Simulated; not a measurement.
# Molecular dynamics, with input and output: SnPH7O (part 1 of 3)

System: SnPH7O.
Method: RHF/def2-SVP.

It belongs to a series of runs on one base structure; here: dynamics from the highest image of the converged band. Figures and captions count atoms from 1; the log counts them from 0 in places.

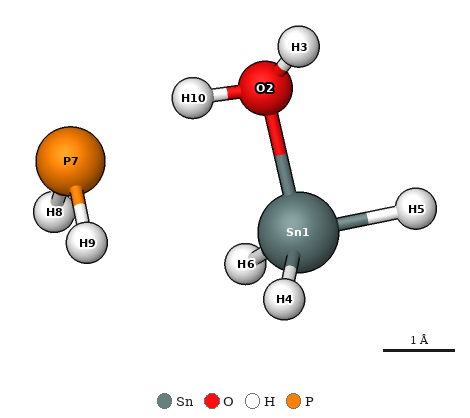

Figure 1. The starting structure (ball-and-stick view, seen at a tilt; atoms are numbered from 1 in the order of the input). Sticks mark near contacts. Bond lengths as drawn: H–O 0.95 to 1.06 Å, H–P 1.42 Å, H–Sn 1.69 to 1.71 Å and O–Sn 2.13 Å.

The input:
```yaml
crystal:
  periodic: [false, false, false]
  atoms:
    - { symbol: Sn, position_ang: [-0.055425, -0.028418, -0.149191] }
    - { symbol: O, position_ang: [-0.245446, -0.410235, 1.93509] }
    - { symbol: H, position_ang: [-0.112862, 0.216857, 2.638523] }
    - { symbol: H, position_ang: [1.540232, 0.338777, -0.564107] }
    - { symbol: H, position_ang: [-0.979544, 1.410015, -0.057517] }
    - { symbol: H, position_ang: [-0.885875, -1.238273, -0.978674] }
    - { symbol: P, position_ang: [1.530933, -2.739898, 1.366206] }
    - { symbol: H, position_ang: [0.811417, -3.368731, 0.318356] }
    - { symbol: H, position_ang: [2.528523, -2.181617, 0.526186] }
    - { symbol: H, position_ang: [0.387544, -1.265375, 1.975725] }
basis:
  gaussian: { orbitals: def2-SVP }
hamiltonian:
  xc: hf
md:
  timestep: 0.5
  n_steps: 200
  ensemble: nve
  temperature: 100.0
  initial_velocities: maxwell_boltzmann
  seed: 6527
```

Machine: 1 thread of Arm Neoverse V1, 24 GiB of memory available, shared host.

Launch command:
```bash
dft run input.yaml --threads 1 --pin off --max-ram 2048MiB --backend cpu --events-out ev --progress --plain --runs-dir out
```

Output:
```
Engine: dft, aarch64-unknown-linux-gnu
Functional definition: HF
  exchange = exact_x
  correlation = 0
1070 factors; integrals over basis functions are off by at most 3.6e-4 eV
mean field evaluation 1: about -17215.9445 eV, gradient 2.8e1 eV
mean field evaluation 2: about -17215.9486 eV, gradient 2.8e1 eV
mean field evaluation 4: about -17217.9929 eV, gradient 2.9e0 eV
mean field evaluation 8: about -17218.0243 eV, gradient 3.3e-4 eV
mean field -17218.02425959 eV, -632.7507207439 hartree, gradient 2.5e-5 eV, S^2 0.000000; 0 other end points of the search recorded, 0 dependent functions left out
the calculation of the forces begins
reference -17218.02425959 eV, -632.7507207439 hartree; 26, 26 occupied and 67, 67 virtual orbitals, 1070 factors
md step     0: t =     0.00 fs  T =   100.0 K  F+E_penalty+E_count = -17218.02425959 eV  E_kin = 0.103408 eV  conserved = -17217.92085159 eV  (27 SCF iters)
these checks for a lower state are left out or cut short: starts, cluster_reference, orbital_swaps, neighbouring_geometries, increment
1070 factors; integrals over basis functions are off by at most 3.6e-4 eV
mean field evaluation 16: about -17218.0221 eV, gradient 3.0e-5 eV
mean field -17218.02210092 eV, -632.7506414143 hartree, gradient 3.0e-5 eV, S^2 0.000000; 0 other end points of the search recorded, 0 dependent functions left out
the calculation of the forces begins
reference -17218.02210092 eV, -632.7506414143 hartree; 26, 26 occupied and 67, 67 virtual orbitals, 1070 factors
md step     1: t =     0.50 fs  T =    97.9 K  F+E_penalty+E_count = -17218.02210092 eV  E_kin = 0.101263 eV  conserved = -17217.92083764 eV  (23 SCF iters)
[... from here on the SCF iterations and repeated set-up lines of each step are left out, up to the last step ...]
md step     2: t =     1.00 fs  T =    92.0 K  F+E_penalty+E_count = -17218.01591655 eV  E_kin = 0.095135 eV  conserved = -17217.92078116 eV  (23 SCF iters)
md step     3: t =     1.50 fs  T =    83.1 K  F+E_penalty+E_count = -17218.00662955 eV  E_kin = 0.085938 eV  conserved = -17217.92069121 eV  (23 SCF iters)
md step     4: t =     2.00 fs  T =    72.6 K  F+E_penalty+E_count = -17217.99568471 eV  E_kin = 0.075100 eV  conserved = -17217.92058421 eV  (25 SCF iters)
md step     5: t =     2.50 fs  T =    62.2 K  F+E_penalty+E_count = -17217.98478350 eV  E_kin = 0.064302 eV  conserved = -17217.92048154 eV  (25 SCF iters)
md step     6: t =     3.00 fs  T =    53.3 K  F+E_penalty+E_count = -17217.97555143 eV  E_kin = 0.055148 eV  conserved = -17217.92040368 eV  (25 SCF iters)
md step     7: t =     3.50 fs  T =    47.2 K  F+E_penalty+E_count = -17217.96921892 eV  E_kin = 0.048854 eV  conserved = -17217.92036539 eV  (25 SCF iters)
md step     8: t =     4.00 fs  T =    44.5 K  F+E_penalty+E_count = -17217.96639195 eV  E_kin = 0.046020 eV  conserved = -17217.92037206 eV  (25 SCF iters)
md step     9: t =     4.50 fs  T =    45.0 K  F+E_penalty+E_count = -17217.96696715 eV  E_kin = 0.046548 eV  conserved = -17217.92041932 eV  (25 SCF iters)
md step    10: t =     5.00 fs  T =    48.1 K  F+E_penalty+E_count = -17217.97020166 eV  E_kin = 0.049707 eV  conserved = -17217.92049436 eV  (25 SCF iters)
md step    11: t =     5.50 fs  T =    52.5 K  F+E_penalty+E_count = -17217.97491004 eV  E_kin = 0.054330 eV  conserved = -17217.92058011 eV  (25 SCF iters)
md step    12: t =     6.00 fs  T =    57.1 K  F+E_penalty+E_count = -17217.97972946 eV  E_kin = 0.059070 eV  conserved = -17217.92065929 eV  (24 SCF iters)
md step    13: t =     6.50 fs  T =    60.6 K  F+E_penalty+E_count = -17217.98339113 eV  E_kin = 0.062674 eV  conserved = -17217.92071749 eV  (24 SCF iters)
md step    14: t =     7.00 fs  T =    62.1 K  F+E_penalty+E_count = -17217.98494785 eV  E_kin = 0.064202 eV  conserved = -17217.92074552 eV  (23 SCF iters)
md step    15: t =     7.50 fs  T =    61.1 K  F+E_penalty+E_count = -17217.98392379 eV  E_kin = 0.063184 eV  conserved = -17217.92074018 eV  (23 SCF iters)
md step    16: t =     8.00 fs  T =    57.7 K  F+E_penalty+E_count = -17217.98037083 eV  E_kin = 0.059667 eV  conserved = -17217.92070410 eV  (23 SCF iters)
md step    17: t =     8.50 fs  T =    52.4 K  F+E_penalty+E_count = -17217.97483012 eV  E_kin = 0.054185 eV  conserved = -17217.92064517 eV  (23 SCF iters)
md step    18: t =     9.00 fs  T =    46.1 K  F+E_penalty+E_count = -17217.96821010 eV  E_kin = 0.047635 eV  conserved = -17217.92057483 eV  (24 SCF iters)
md step    19: t =     9.50 fs  T =    39.7 K  F+E_penalty+E_count = -17217.96160757 eV  E_kin = 0.041102 eV  conserved = -17217.92050571 eV  (24 SCF iters)
md step    20: t =    10.00 fs  T =    34.5 K  F+E_penalty+E_count = -17217.95610753 eV  E_kin = 0.035658 eV  conserved = -17217.92044925 eV  (24 SCF iters)
md step    21: t =    10.50 fs  T =    31.1 K  F+E_penalty+E_count = -17217.95260087 eV  E_kin = 0.032187 eV  conserved = -17217.92041368 eV  (25 SCF iters)
md step    22: t =    11.00 fs  T =    30.2 K  F+E_penalty+E_count = -17217.95165182 eV  E_kin = 0.031249 eV  conserved = -17217.92040284 eV  (30 SCF iters)
md step    23: t =    11.50 fs  T =    31.9 K  F+E_penalty+E_count = -17217.95343466 eV  E_kin = 0.033018 eV  conserved = -17217.92041635 eV  (25 SCF iters)
md step    24: t =    12.00 fs  T =    36.1 K  F+E_penalty+E_count = -17217.95774025 eV  E_kin = 0.037290 eV  conserved = -17217.92044995 eV  (25 SCF iters)
md step    25: t =    12.50 fs  T =    42.1 K  F+E_penalty+E_count = -17217.96404115 eV  E_kin = 0.043544 eV  conserved = -17217.92049729 eV  (25 SCF iters)
md step    26: t =    13.00 fs  T =    49.4 K  F+E_penalty+E_count = -17217.97159184 eV  E_kin = 0.051040 eV  conserved = -17217.92055138 eV  (25 SCF iters)
md step    27: t =    13.50 fs  T =    57.0 K  F+E_penalty+E_count = -17217.97954098 eV  E_kin = 0.058936 eV  conserved = -17217.92060547 eV  (25 SCF iters)
md step    28: t =    14.00 fs  T =    64.2 K  F+E_penalty+E_count = -17217.98703953 eV  E_kin = 0.066386 eV  conserved = -17217.92065360 eV  (24 SCF iters)
md step    29: t =    14.50 fs  T =    70.3 K  F+E_penalty+E_count = -17217.99333603 eV  E_kin = 0.072645 eV  conserved = -17217.92069074 eV  (24 SCF iters)
md step    30: t =    15.00 fs  T =    74.6 K  F+E_penalty+E_count = -17217.99785704 eV  E_kin = 0.077144 eV  conserved = -17217.92071295 eV  (24 SCF iters)
md step    31: t =    15.50 fs  T =    76.9 K  F+E_penalty+E_count = -17218.00026974 eV  E_kin = 0.079552 eV  conserved = -17217.92071765 eV  (24 SCF iters)
md step    32: t =    16.00 fs  T =    77.2 K  F+E_penalty+E_count = -17218.00052098 eV  E_kin = 0.079817 eV  conserved = -17217.92070438 eV  (25 SCF iters)
md step    33: t =    16.50 fs  T =    75.6 K  F+E_penalty+E_count = -17217.99884371 eV  E_kin = 0.078169 eV  conserved = -17217.92067494 eV  (25 SCF iters)
md step    34: t =    17.00 fs  T =    72.6 K  F+E_penalty+E_count = -17217.99572646 eV  E_kin = 0.075093 eV  conserved = -17217.92063343 eV  (25 SCF iters)
md step    35: t =    17.50 fs  T =    68.9 K  F+E_penalty+E_count = -17217.99184722 eV  E_kin = 0.071262 eV  conserved = -17217.92058563 eV  (25 SCF iters)
md step    36: t =    18.00 fs  T =    65.2 K  F+E_penalty+E_count = -17217.98797941 eV  E_kin = 0.067441 eV  conserved = -17217.92053804 eV  (25 SCF iters)
md step    37: t =    18.50 fs  T =    62.3 K  F+E_penalty+E_count = -17217.98488276 eV  E_kin = 0.064385 eV  conserved = -17217.92049795 eV  (24 SCF iters)
md step    38: t =    19.00 fs  T =    60.7 K  F+E_penalty+E_count = -17217.98319073 eV  E_kin = 0.062719 eV  conserved = -17217.92047157 eV  (24 SCF iters)
md step    39: t =    19.50 fs  T =    60.8 K  F+E_penalty+E_count = -17217.98331439 eV  E_kin = 0.062851 eV  conserved = -17217.92046304 eV  (25 SCF iters)
md step    40: t =    20.00 fs  T =    62.8 K  F+E_penalty+E_count = -17217.98538062 eV  E_kin = 0.064907 eV  conserved = -17217.92047333 eV  (25 SCF iters)
md step    41: t =    20.50 fs  T =    66.5 K  F+E_penalty+E_count = -17217.98921938 eV  E_kin = 0.068719 eV  conserved = -17217.92050002 eV  (24 SCF iters)
md step    42: t =    21.00 fs  T =    71.4 K  F+E_penalty+E_count = -17217.99440310 eV  E_kin = 0.073865 eV  conserved = -17217.92053787 eV  (25 SCF iters)
md step    43: t =    21.50 fs  T =    77.1 K  F+E_penalty+E_count = -17218.00032739 eV  E_kin = 0.079747 eV  conserved = -17217.92058011 eV  (24 SCF iters)
md step    44: t =    22.00 fs  T =    82.9 K  F+E_penalty+E_count = -17218.00631398 eV  E_kin = 0.085694 eV  conserved = -17217.92062033 eV  (24 SCF iters)
md step    45: t =    22.50 fs  T =    88.1 K  F+E_penalty+E_count = -17218.01171290 eV  E_kin = 0.091060 eV  conserved = -17217.92065274 eV  (24 SCF iters)
md step    46: t =    23.00 fs  T =    92.2 K  F+E_penalty+E_count = -17218.01599164 eV  E_kin = 0.095318 eV  conserved = -17217.92067345 eV  (24 SCF iters)
md step    47: t =    23.50 fs  T =    94.9 K  F+E_penalty+E_count = -17218.01879876 eV  E_kin = 0.098118 eV  conserved = -17217.92068056 eV  (28 SCF iters)
md step    48: t =    24.00 fs  T =    96.0 K  F+E_penalty+E_count = -17218.01999690 eV  E_kin = 0.099323 eV  conserved = -17217.92067423 eV  (24 SCF iters)
md step    49: t =    24.50 fs  T =    95.7 K  F+E_penalty+E_count = -17218.01966135 eV  E_kin = 0.099004 eV  conserved = -17217.92065685 eV  (24 SCF iters)
md step    50: t =    25.00 fs  T =    94.2 K  F+E_penalty+E_count = -17218.01804558 eV  E_kin = 0.097413 eV  conserved = -17217.92063232 eV  (24 SCF iters)
md step    51: t =    25.50 fs  T =    91.8 K  F+E_penalty+E_count = -17218.01552457 eV  E_kin = 0.094920 eV  conserved = -17217.92060438 eV  (24 SCF iters)
md step    52: t =    26.00 fs  T =    88.9 K  F+E_penalty+E_count = -17218.01253568 eV  E_kin = 0.091960 eV  conserved = -17217.92057601 eV  (24 SCF iters)
md step    53: t =    26.50 fs  T =    86.1 K  F+E_penalty+E_count = -17218.00953293 eV  E_kin = 0.088985 eV  conserved = -17217.92054834 eV  (24 SCF iters)
md step    54: t =    27.00 fs  T =    83.6 K  F+E_penalty+E_count = -17218.00696524 eV  E_kin = 0.086444 eV  conserved = -17217.92052150 eV  (25 SCF iters)
md step    55: t =    27.50 fs  T =    82.0 K  F+E_penalty+E_count = -17218.00527051 eV  E_kin = 0.084775 eV  conserved = -17217.92049560 eV  (25 SCF iters)
md step    56: t =    28.00 fs  T =    81.6 K  F+E_penalty+E_count = -17218.00486792 eV  E_kin = 0.084395 eV  conserved = -17217.92047272 eV  (25 SCF iters)
md step    57: t =    28.50 fs  T =    82.8 K  F+E_penalty+E_count = -17218.00612445 eV  E_kin = 0.085667 eV  conserved = -17217.92045716 eV  (25 SCF iters)
md step    58: t =    29.00 fs  T =    85.9 K  F+E_penalty+E_count = -17218.00928524 eV  E_kin = 0.088830 eV  conserved = -17217.92045529 eV  (25 SCF iters)
md step    59: t =    29.50 fs  T =    90.8 K  F+E_penalty+E_count = -17218.01437542 eV  E_kin = 0.093902 eV  conserved = -17217.92047330 eV  (25 SCF iters)
md step    60: t =    30.00 fs  T =    97.3 K  F+E_penalty+E_count = -17218.02110696 eV  E_kin = 0.100593 eV  conserved = -17217.92051407 eV  (24 SCF iters)
md step    61: t =    30.50 fs  T =   104.7 K  F+E_penalty+E_count = -17218.02883811 eV  E_kin = 0.108264 eV  conserved = -17217.92057440 eV  (25 SCF iters)
md step    62: t =    31.00 fs  T =   112.2 K  F+E_penalty+E_count = -17218.03662706 eV  E_kin = 0.115983 eV  conserved = -17217.92064428 eV  (24 SCF iters)
md step    63: t =    31.50 fs  T =   118.6 K  F+E_penalty+E_count = -17218.04339195 eV  E_kin = 0.122684 eV  conserved = -17217.92070809 eV  (24 SCF iters)
md step    64: t =    32.00 fs  T =   123.2 K  F+E_penalty+E_count = -17218.04815147 eV  E_kin = 0.127402 eV  conserved = -17217.92074943 eV  (24 SCF iters)
md step    65: t =    32.50 fs  T =   125.3 K  F+E_penalty+E_count = -17218.05028051 eV  E_kin = 0.129525 eV  conserved = -17217.92075560 eV  (24 SCF iters)
md step    66: t =    33.00 fs  T =   124.7 K  F+E_penalty+E_count = -17218.04970671 eV  E_kin = 0.128985 eV  conserved = -17217.92072177 eV  (24 SCF iters)
md step    67: t =    33.50 fs  T =   122.2 K  F+E_penalty+E_count = -17218.04698390 eV  E_kin = 0.126331 eV  conserved = -17217.92065275 eV  (24 SCF iters)
md step    68: t =    34.00 fs  T =   118.6 K  F+E_penalty+E_count = -17218.04321471 eV  E_kin = 0.122652 eV  conserved = -17217.92056234 eV  (24 SCF iters)
md step    69: t =    34.50 fs  T =   115.4 K  F+E_penalty+E_count = -17218.03983490 eV  E_kin = 0.119366 eV  conserved = -17217.92046939 eV  (24 SCF iters)
md step    70: t =    35.00 fs  T =   114.0 K  F+E_penalty+E_count = -17218.03831452 eV  E_kin = 0.117921 eV  conserved = -17217.92039364 eV  (29 SCF iters)
md step    71: t =    35.50 fs  T =   115.6 K  F+E_penalty+E_count = -17218.03984971 eV  E_kin = 0.119499 eV  conserved = -17217.92035046 eV  (25 SCF iters)
md step    72: t =    36.00 fs  T =   120.7 K  F+E_penalty+E_count = -17218.04512325 eV  E_kin = 0.124776 eV  conserved = -17217.92034736 eV  (25 SCF iters)
md step    73: t =    36.50 fs  T =   129.4 K  F+E_penalty+E_count = -17218.05418726 eV  E_kin = 0.133804 eV  conserved = -17217.92038291 eV  (25 SCF iters)
md step    74: t =    37.00 fs  T =   141.2 K  F+E_penalty+E_count = -17218.06648286 eV  E_kin = 0.146034 eV  conserved = -17217.92044861 eV  (25 SCF iters)
md step    75: t =    37.50 fs  T =   155.2 K  F+E_penalty+E_count = -17218.08097155 eV  E_kin = 0.160440 eV  conserved = -17217.92053171 eV  (25 SCF iters)
md step    76: t =    38.00 fs  T =   169.9 K  F+E_penalty+E_count = -17218.09633264 eV  E_kin = 0.175714 eV  conserved = -17217.92061862 eV  (24 SCF iters)
md step    77: t =    38.50 fs  T =   184.2 K  F+E_penalty+E_count = -17218.11117870 eV  E_kin = 0.190482 eV  conserved = -17217.92069676 eV  (24 SCF iters)
md step    78: t =    39.00 fs  T =   196.8 K  F+E_penalty+E_count = -17218.12425713 eV  E_kin = 0.203502 eV  conserved = -17217.92075555 eV  (24 SCF iters)
md step    79: t =    39.50 fs  T =   206.8 K  F+E_penalty+E_count = -17218.13461985 eV  E_kin = 0.213833 eV  conserved = -17217.92078715 eV  (24 SCF iters)
md step    80: t =    40.00 fs  T =   213.7 K  F+E_penalty+E_count = -17218.14174913 eV  E_kin = 0.220962 eV  conserved = -17217.92078732 eV  (24 SCF iters)
md step    81: t =    40.50 fs  T =   217.5 K  F+E_penalty+E_count = -17218.14562655 eV  E_kin = 0.224870 eV  conserved = -17217.92075625 eV  (24 SCF iters)
md step    82: t =    41.00 fs  T =   218.6 K  F+E_penalty+E_count = -17218.14673132 eV  E_kin = 0.226032 eV  conserved = -17217.92069893 eV  (23 SCF iters)
md step    83: t =    41.50 fs  T =   217.9 K  F+E_penalty+E_count = -17218.14596142 eV  E_kin = 0.225337 eV  conserved = -17217.92062478 eV  (24 SCF iters)
md step    84: t =    42.00 fs  T =   216.6 K  F+E_penalty+E_count = -17218.14448447 eV  E_kin = 0.223938 eV  conserved = -17217.92054615 eV  (24 SCF iters)
md step    85: t =    42.50 fs  T =   215.7 K  F+E_penalty+E_count = -17218.14354172 eV  E_kin = 0.223066 eV  conserved = -17217.92047615 eV  (24 SCF iters)
md step    86: t =    43.00 fs  T =   216.4 K  F+E_penalty+E_count = -17218.14424023 eV  E_kin = 0.223814 eV  conserved = -17217.92042614 eV  (24 SCF iters)
md step    87: t =    43.50 fs  T =   219.5 K  F+E_penalty+E_count = -17218.14737236 eV  E_kin = 0.226969 eV  conserved = -17217.92040362 eV  (24 SCF iters)
md step    88: t =    44.00 fs  T =   225.2 K  F+E_penalty+E_count = -17218.15329612 eV  E_kin = 0.232885 eV  conserved = -17217.92041083 eV  (24 SCF iters)
md step    89: t =    44.50 fs  T =   233.5 K  F+E_penalty+E_count = -17218.16189829 eV  E_kin = 0.241454 eV  conserved = -17217.92044467 eV  (24 SCF iters)
md step    90: t =    45.00 fs  T =   243.8 K  F+E_penalty+E_count = -17218.17264382 eV  E_kin = 0.252147 eV  conserved = -17217.92049719 eV  (24 SCF iters)
md step    91: t =    45.50 fs  T =   255.4 K  F+E_penalty+E_count = -17218.18469895 eV  E_kin = 0.264141 eV  conserved = -17217.92055815 eV  (24 SCF iters)
md step    92: t =    46.00 fs  T =   267.4 K  F+E_penalty+E_count = -17218.19709631 eV  E_kin = 0.276479 eV  conserved = -17217.92061688 eV  (24 SCF iters)
md step    93: t =    46.50 fs  T =   278.7 K  F+E_penalty+E_count = -17218.20890752 eV  E_kin = 0.288243 eV  conserved = -17217.92066412 eV  (24 SCF iters)
md step    94: t =    47.00 fs  T =   288.9 K  F+E_penalty+E_count = -17218.21939194 eV  E_kin = 0.298699 eV  conserved = -17217.92069322 eV  (29 SCF iters)
md step    95: t =    47.50 fs  T =   297.3 K  F+E_penalty+E_count = -17218.22810285 eV  E_kin = 0.307402 eV  conserved = -17217.92070079 eV  (24 SCF iters)
md step    96: t =    48.00 fs  T =   303.9 K  F+E_penalty+E_count = -17218.23494285 eV  E_kin = 0.314256 eV  conserved = -17217.92068671 eV  (24 SCF iters)
md step    97: t =    48.50 fs  T =   309.0 K  F+E_penalty+E_count = -17218.24016659 eV  E_kin = 0.319513 eV  conserved = -17217.92065342 eV  (24 SCF iters)
md step    98: t =    49.00 fs  T =   313.1 K  F+E_penalty+E_count = -17218.24433424 eV  E_kin = 0.323728 eV  conserved = -17217.92060645 eV  (24 SCF iters)
md step    99: t =    49.50 fs  T =   316.9 K  F+E_penalty+E_count = -17218.24821896 eV  E_kin = 0.327666 eV  conserved = -17217.92055334 eV  (24 SCF iters)
md step   100: t =    50.00 fs  T =   321.2 K  F+E_penalty+E_count = -17218.25268409 eV  E_kin = 0.332182 eV  conserved = -17217.92050242 eV  (24 SCF iters)
md step   101: t =    50.50 fs  T =   326.9 K  F+E_penalty+E_count = -17218.25855028 eV  E_kin = 0.338089 eV  conserved = -17217.92046089 eV  (23 SCF iters)
md step   102: t =    51.00 fs  T =   334.6 K  F+E_penalty+E_count = -17218.26647779 eV  E_kin = 0.346043 eV  conserved = -17217.92043474 eV  (24 SCF iters)
md step   103: t =    51.50 fs  T =   344.7 K  F+E_penalty+E_count = -17218.27687726 eV  E_kin = 0.356450 eV  conserved = -17217.92042719 eV  (24 SCF iters)
md step   104: t =    52.00 fs  T =   357.2 K  F+E_penalty+E_count = -17218.28985984 eV  E_kin = 0.369420 eV  conserved = -17217.92043939 eV  (24 SCF iters)
md step   105: t =    52.50 fs  T =   372.1 K  F+E_penalty+E_count = -17218.30522325 eV  E_kin = 0.384753 eV  conserved = -17217.92047036 eV  (24 SCF iters)
```

The run behind this (10 atoms in its input) needed 7.4 min of wall time on one thread of Arm Neoverse V1. The machine was shared with other jobs. The program was a development build.
